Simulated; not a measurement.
**Si₂H₄Se: an energy map over bond length Si2–H6 and bond length Si2–H7**

A grid of calculations on H4SeSi2, SMILES [SiH2]1[SiH2][Se]1, to see where the energy is lowest and how it rises around there.

The runs use an electronic-structure code; RKS B3LYP-D4/def2-TZVP.

### Step 1. Starting geometry

SMILES `[SiH2]1[SiH2][Se]1`, 7 atoms, charge 0, spin multiplicity 1.

Atoms are counted from 1 here; the program's logs count them from 0.

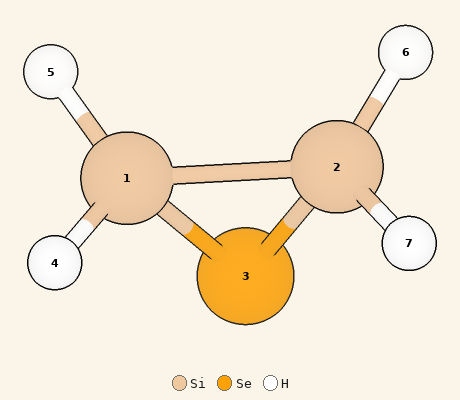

The starting geometry (silicon light orange, selenium orange, hydrogen white); atoms are numbered from 1 in the order of the file.

Geometry (Å):

```mol
H4SeSi2
  3D, bonds by distance, orders not assigned

  7  7  0  0  0  0  0  0  0  0999 V2000
   -1.0043   -0.1944   -0.5169 Si  0  0
    0.9807   -0.0371    0.5919 Si  0  0
    0.1806    1.8001   -0.5792 Se  0  0
   -1.1151   -0.9144   -1.8305 H   0  0
   -2.3181   -0.1365    0.2091 H   0  0
    1.0382    0.1303    2.0836 H   0  0
    2.2380   -0.6480    0.0421 H   0  0
  1  2  8  0
  1  3  8  0
  1  4  8  0
  1  5  8  0
  2  3  8  0
  2  6  8  0
  2  7  8  0
M  END
```

This geometry comes from a loose relaxation at PBE in a small basis, which is not shown.

### Step 2. Relaxing the molecule

Input file input.yaml:

```yaml
crystal:
  periodic: [false, false, false]
  atoms:
    - { symbol: Si, position_ang: [-1.004316, -0.194389, -0.516864] }
    - { symbol: Si, position_ang: [0.980678, -0.037068, 0.591884] }
    - { symbol: Se, position_ang: [0.18056, 1.800098, -0.579216] }
    - { symbol: H, position_ang: [-1.115066, -0.914431, -1.830537] }
    - { symbol: H, position_ang: [-2.318081, -0.136466, 0.209079] }
    - { symbol: H, position_ang: [1.038193, 0.130279, 2.08356] }
    - { symbol: H, position_ang: [2.238033, -0.648033, 0.042104] }
basis:
  gaussian: { orbitals: def2-TZVP }
hamiltonian:
  xc: { name: B3LYP }
  dispersion: d4
output:
  forces: true
relax:
  f_tol: 0.003
  max_steps: 120
```

Launch:

```sh
> dft run input.yaml --threads 1 --pin off --max-ram 2560MiB --backend cpu --events-out ev --progress --plain --runs-dir out
```

The program printed (excerpt; [...] marks lines left out):

```text
Warning: RAYON_NUM_THREADS=1 ignored (pool sized by the plan → 1); use --threads N
[...]
Functional definition: B3LYP
[...]
1107 factors; their error is unknown
[...]
mean field -81173.23157916 eV, -2983.0612393417 hartree, gradient 5.7e-5 eV, S^2 0.000000; 0 other end points of the search recorded, 0 dependent functions left out
[...]
reference -81173.23183885 eV, -2983.0612488850 hartree; 33, 33 occupied and 113, 113 virtual orbitals, 1107 factors
relax step   1: F+E_penalty+E_count = -81173.54281178 eV  Δ(F+E_penalty+E_count) = +0.000e0 eV  max|allowed force component| = 4.312e-1 eV/Å  Δτ_max = 0.0000 Å  (26 SCF iters, accepted)
[...]
relax step   3: F+E_penalty+E_count = -81173.56839339 eV  Δ(F+E_penalty+E_count) = -1.494e-3 eV  max|allowed force component| = 8.281e-3 eV/Å  Δτ_max = 0.0105 Å  (32 SCF iters, accepted)
[...]
relax step   4: F+E_penalty+E_count = -81173.56840877 eV  Δ(F+E_penalty+E_count) = -1.538e-5 eV  max|allowed force component| = 5.039e-4 eV/Å  Δτ_max = 0.0018 Å  (33 SCF iters, accepted)
1107 factors; their error is unknown
mean field -81173.25568868 eV, -2983.0621253502 hartree, gradient 1.7e-5 eV, S^2 0.000000; 1 other end points of the search recorded, 0 dependent functions left out
[...]
reference -81173.25594707 eV, -2983.0621348459 hartree; 33, 33 occupied and 113, 113 virtual orbitals, 1107 factors
Total energy: -81173.56866716 eV, -2983.0736270972 hartree
Atom 0 at    -0.996338    -0.195597    -0.512016 Å, force    -0.000455    -0.000284    -0.000310 eV/Å
Atom 1 at     0.972710    -0.039227     0.587708 Å, force     0.000504    -0.000011     0.000151 eV/Å
Atom 2 at     0.179957     1.792663    -0.577160 Å, force     0.000093     0.000304    -0.000079 eV/Å
Atom 3 at    -1.112392    -0.902830    -1.803560 Å, force     0.000198    -0.000098    -0.000281 eV/Å
Atom 4 at    -2.290761    -0.140193     0.197293 Å, force    -0.000078     0.000135     0.000497 eV/Å
Atom 5 at     1.034469     0.123925     2.054434 Å, force    -0.000408     0.000086     0.000333 eV/Å
Atom 6 at     2.212357    -0.638750     0.053311 Å, force     0.000146    -0.000132    -0.000311 eV/Å
Dipole moment:    -0.030535    -0.303957     0.097902 e Å
```

Wall time 61 s (1 thread of Arm Neoverse N1, shared host); peak memory 0.33 GiB.

Along the way:

```tsv
step	energy from step 1 (eV)	largest force component (eV/Å)
1	0.0000	0.4312
2	-0.0241	0.1062
3	-0.0256	0.0083
4	-0.0256	0.0005
```

Close pairs (by a distance rule), those that changed most:

```tsv
bond	before (Å)	after (Å)	change (Å)
Si2–H7	1.502	1.477	-0.025
Si1–H4	1.502	1.477	-0.025
Si2–H6	1.502	1.477	-0.025
Si1–H5	1.502	1.477	-0.025
Si1–Si2	2.279	2.261	-0.018
Si2–Se3	2.321	2.311	-0.010
Si1–Se3	2.321	2.311	-0.010
```

### Step 3. The grid

First coordinate, bond length Si2–H6: 9 values from 1.270 to 2.068 Å. Second coordinate, bond length Si2–H7: 9 values from 1.241 to 1.920 Å.

Nothing else is relaxed (all other coordinates rigid). Energies count from the relaxed molecule at the same level. Points are written as (first, second).

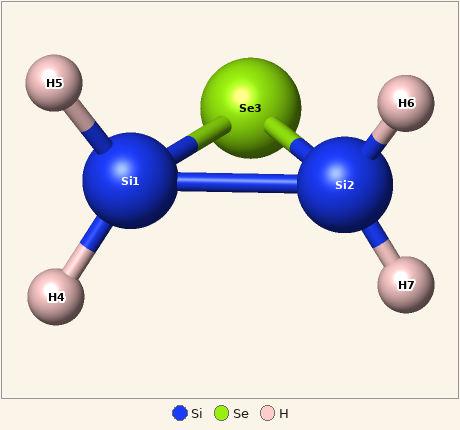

The geometry at (1.270 Å, 1.241 Å).

Of the runs on the grid, 3 are shown in the steps below; the others differ only in the two coordinates.

### Step 4. Grid point (1.470 Å, 1.496 Å)

Input file input.yaml:

```yaml
crystal:
  periodic: [false, false, false]
  atoms:
    - { symbol: Si, position_ang: [-0.996338, -0.195597, -0.512016] }
    - { symbol: Si, position_ang: [0.97271, -0.039227, 0.587708] }
    - { symbol: Se, position_ang: [0.179957, 1.792663, -0.57716] }
    - { symbol: H, position_ang: [-1.112392, -0.90283, -1.80356] }
    - { symbol: H, position_ang: [-2.290761, -0.140193, 0.197293] }
    - { symbol: H, position_ang: [1.034173, 0.123144, 2.04742] }
    - { symbol: H, position_ang: [2.228245, -0.646435, 0.046461] }
basis:
  gaussian: { orbitals: def2-TZVP }
hamiltonian:
  xc: { name: B3LYP }
  dispersion: d4
output:
  forces: true
```

Launch:

```sh
> dft run input.yaml --threads 1 --pin off --max-ram 2560MiB --backend cpu --events-out ev --progress --plain --runs-dir out
```

The program printed (excerpt; [...] marks lines left out):

```text
Warning: RAYON_NUM_THREADS=1 ignored (pool sized by the plan → 1); use --threads N
[...]
Functional definition: B3LYP
[...]
1107 factors; their error is unknown
[...]
mean field -81173.25221722 eV, -2983.0619977763 hartree, gradient 4.2e-5 eV, S^2 0.000000; 0 other end points of the search recorded, 0 dependent functions left out
[...]
reference -81173.25247569 eV, -2983.0620072751 hartree; 33, 33 occupied and 113, 113 virtual orbitals, 1107 factors
Total energy: -81173.56509448 eV, -2983.0734958037 hartree
Atom 0 at    -0.996338    -0.195597    -0.512016 Å, force     0.001129    -0.002041    -0.002673 eV/Å
Atom 1 at     0.972710    -0.039227     0.587708 Å, force     0.261469    -0.142784    -0.246690 eV/Å
Atom 2 at     0.179957     1.792663    -0.577160 Å, force     0.001246    -0.000159     0.002353 eV/Å
Atom 3 at    -1.112392    -0.902830    -1.803560 Å, force     0.000638    -0.000008     0.000459 eV/Å
Atom 4 at    -2.290761    -0.140193     0.197293 Å, force    -0.000567     0.000038     0.000721 eV/Å
Atom 5 at     1.034173     0.123144     2.047420 Å, force     0.009342     0.014221     0.126620 eV/Å
Atom 6 at     2.228245    -0.646435     0.046461 Å, force    -0.273256     0.130733     0.119209 eV/Å
Dipole moment:    -0.034585    -0.301542     0.100397 e Å
```

Wall time 11 s (1 thread of Arm Neoverse N1, shared host); peak memory 0.32 GiB.

That is 0.08 kcal/mol from the zero.

### Step 5. Grid point (1.270 Å, 1.241 Å)

Changes to input.yaml since step 4:

```diff
@@ -8,4 +8,4 @@
     - { symbol: H, position_ang: [-2.290761, -0.140193, 0.197293] }
-    - { symbol: H, position_ang: [1.034173, 0.123144, 2.04742] }
-    - { symbol: H, position_ang: [2.228245, -0.646435, 0.046461] }
+    - { symbol: H, position_ang: [1.025811, 0.101053, 1.84882] }
+    - { symbol: H, position_ang: [2.014233, -0.542933, 0.138719] }
 basis:
```

Launch:

```sh
> dft run input.yaml --threads 1 --pin off --max-ram 2560MiB --backend cpu --events-out ev --progress --plain --runs-dir out
```

The program printed (excerpt; [...] marks lines left out):

```text
Warning: RAYON_NUM_THREADS=1 ignored (pool sized by the plan → 1); use --threads N
[...]
Functional definition: B3LYP
[...]
1107 factors; their error is unknown
[...]
mean field -81171.97395598 eV, -2983.0150225421 hartree, gradient 7.1e-5 eV, S^2 0.000000; 0 other end points of the search recorded, 0 dependent functions left out
[...]
reference -81171.97421038 eV, -2983.0150318913 hartree; 33, 33 occupied and 113, 113 virtual orbitals, 1107 factors
Total energy: -81172.29117449 eV, -2983.0266801075 hartree
Atom 0 at    -0.996338    -0.195597    -0.512016 Å, force    -0.016973     0.022618    -0.014865 eV/Å
Atom 1 at     0.972710    -0.039227     0.587708 Å, force    -6.270901     2.254337    -3.172391 eV/Å
Atom 2 at     0.179957     1.792663    -0.577160 Å, force    -0.058003     0.028904    -0.046708 eV/Å
Atom 3 at    -1.112392    -0.902830    -1.803560 Å, force    -0.005803     0.004341    -0.006558 eV/Å
Atom 4 at    -2.290761    -0.140193     0.197293 Å, force    -0.005761     0.005079    -0.004658 eV/Å
Atom 5 at     1.025811     0.101053     1.848820 Å, force     0.122707     0.725170     6.087812 eV/Å
Atom 6 at     2.014233    -0.542933     0.138719 Å, force     6.234733    -3.040449    -2.842631 eV/Å
Dipole moment:     0.026482    -0.334173     0.138391 e Å
```

Run time: 12 s. Hardware: 1 thread of Arm Neoverse N1, shared host; peak memory 0.32 GiB.

On the map this point reads 29.5 kcal/mol.

### Step 6. Point (1.270 Å, 1.580 Å)

Changes to input.yaml since step 5:

```diff
@@ -9,3 +9,3 @@
     - { symbol: H, position_ang: [1.025811, 0.101053, 1.84882] }
-    - { symbol: H, position_ang: [2.014233, -0.542933, 0.138719] }
+    - { symbol: H, position_ang: [2.298743, -0.680529, 0.01607] }
 basis:
```

Launch:

```sh
> dft run input.yaml --threads 1 --pin off --max-ram 2560MiB --backend cpu --events-out ev --progress --plain --runs-dir out
```

The program printed (excerpt; [...] marks lines left out):

```text
Warning: RAYON_NUM_THREADS=1 ignored (pool sized by the plan → 1); use --threads N
[...]
Functional definition: B3LYP
[...]
1107 factors; their error is unknown
[...]
mean field -81172.63824254 eV, -2983.0394346231 hartree, gradient 2.5e-5 eV, S^2 0.000000; 0 other end points of the search recorded, 0 dependent functions left out
[...]
reference -81172.63850025 eV, -2983.0394440938 hartree; 33, 33 occupied and 113, 113 virtual orbitals, 1107 factors
Total energy: -81172.95254925 eV, -2983.0509851817 hartree
Atom 0 at    -0.996338    -0.195597    -0.512016 Å, force     0.014548    -0.009599    -0.033536 eV/Å
Atom 1 at     0.972710    -0.039227     0.587708 Å, force     0.981600    -1.264437    -6.506529 eV/Å
Atom 2 at     0.179957     1.792663    -0.577160 Å, force    -0.015817     0.004953     0.006914 eV/Å
Atom 3 at    -1.112392    -0.902830    -1.803560 Å, force     0.001905     0.004099     0.005037 eV/Å
Atom 4 at    -2.290761    -0.140193     0.197293 Å, force    -0.008634     0.002108     0.000254 eV/Å
Atom 5 at     1.025811     0.101053     1.848820 Å, force     0.261639     0.689214     6.023945 eV/Å
Atom 6 at     2.298743    -0.680529     0.016070 Å, force    -1.235240     0.573662     0.503916 eV/Å
Dipole moment:    -0.047258    -0.291469     0.147038 e Å
```

Run time: 11 s. Hardware: 1 thread of Arm Neoverse N1, shared host; peak memory 0.32 GiB.

Energy on the map's scale: 14.2 kcal/mol.

### Step 7. All points together

81 points were computed. Energies in kcal/mol, from the relaxed molecule at the same level:

```csv
"bond length Si2–H7 (Å) ↓, bond length Si2–H6 (Å) →",1.270,1.370,1.470,1.569,1.669,1.769,1.868,1.968,2.068
1.920,33.5,24.0,21.2,22.8,27.0,32.8,39.2,46.3,53.6
1.835,27.7,18.2,15.5,16.9,21.1,26.9,33.3,40.5,47.8
1.750,22.6,13.1,10.3,11.8,15.9,21.5,27.9,35.1,42.4
1.665,17.9,8.3,5.6,7.1,11.2,16.8,23.1,30.3,37.7
1.580,14.2,4.7,1.9,3.4,7.6,13.2,19.5,26.6,34.0
1.496,12.4,2.9,0.1,1.6,5.8,11.5,17.7,24.8,32.2
1.411,13.4,3.8,1.0,2.5,6.7,12.4,18.6,25.7,33.1
1.326,18.5,8.9,6.0,7.5,11.7,17.4,23.6,30.7,38.1
1.241,29.5,19.8,16.9,18.4,22.6,28.2,34.4,41.5,48.9
```

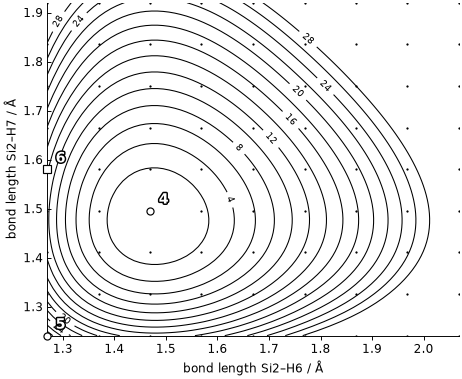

The map; numbers mark the steps of this session that print a point's run. The picture shows contour lines labelled in kcal/mol, dots at the grid points. Between grid points the surface is interpolated.

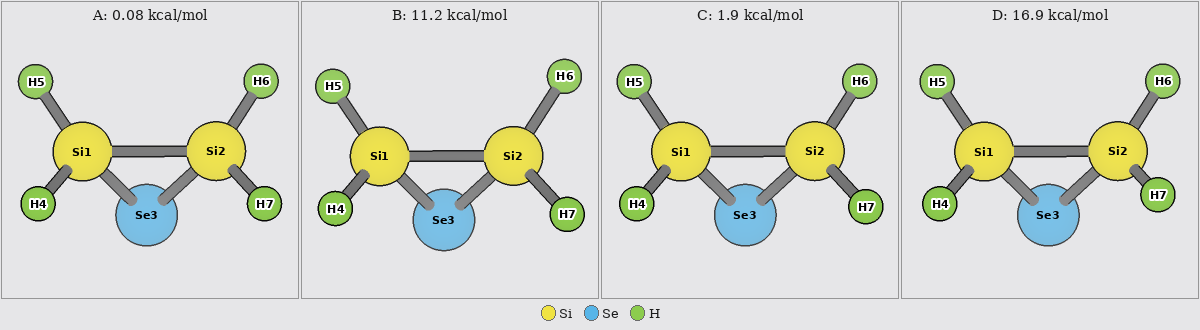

Structures on the grid, at one scale: A at (1.470 Å, 1.496 Å); B at (1.669 Å, 1.665 Å); C at (1.470 Å, 1.580 Å); D at (1.470 Å, 1.241 Å).

The largest force on an atom (eV/Å) at each point:

```
bond length Si2–H7 (Å) ↓, bond length Si2–H6 (Å) →  1.270  1.370  1.470  1.569  1.669  1.769  1.868  1.968  2.068
                                             1.920    7.7    4.5    3.1    3.1    3.1    3.1    3.1    3.1    3.2
                                             1.835    7.5    4.2    2.8    2.8    2.8    2.9    3.0    3.2    3.2
                                             1.750    7.4    4.1    2.6    2.5    2.5    2.7    3.0    3.2    3.2
                                             1.665    7.1    3.8    2.2    2.2    2.2    2.6    3.0    3.2    3.2
                                             1.580    6.7    3.3    1.5    1.5    2.2    2.6    3.0    3.2    3.2
                                             1.496    6.1    2.6    0.4    1.3    2.2    2.6    2.9    3.2    3.2
                                             1.411    6.1    2.5    1.4    2.2    3.0    3.3    3.5    3.8    3.8
                                             1.326    6.1    3.9    3.9    4.5    5.1    5.3    5.6    5.8    5.8
                                             1.241    7.5    7.5    7.5    8.0    8.5    8.7    8.9    9.1    9.1
```

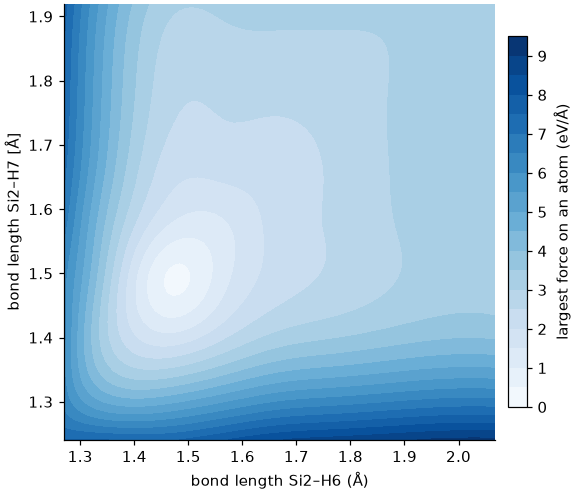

The largest force on an atom over the grid. The picture shows filled contours.

### Step 8. Outcome

```
                       quantity                                                                            value
                   lowest point                                                (1.470 Å, 1.496 Å), 0.08 kcal/mol
         highest computed point                               (2.068 Å, 1.920 Å), 53.5 kcal/mol above the lowest
largest force on an atom (eV/Å)  0.4 at (1.470 Å, 1.496 Å) to 9.1 at (2.068 Å, 1.241 Å); 0.4 at the lowest point
        time for the whole task                                                  16 min on 1 thread, shared host
```

In words: The lowest computed point is at (1.470 Å, 1.496 Å), 0.08 kcal/mol from the relaxed molecule at the same level. The grid shows no other well, apart from its symmetry copies. The highest computed point, (2.068 Å, 1.920 Å), lies 53.5 kcal/mol above the lowest. Round the minimum the two coordinates are nearly uncoupled.
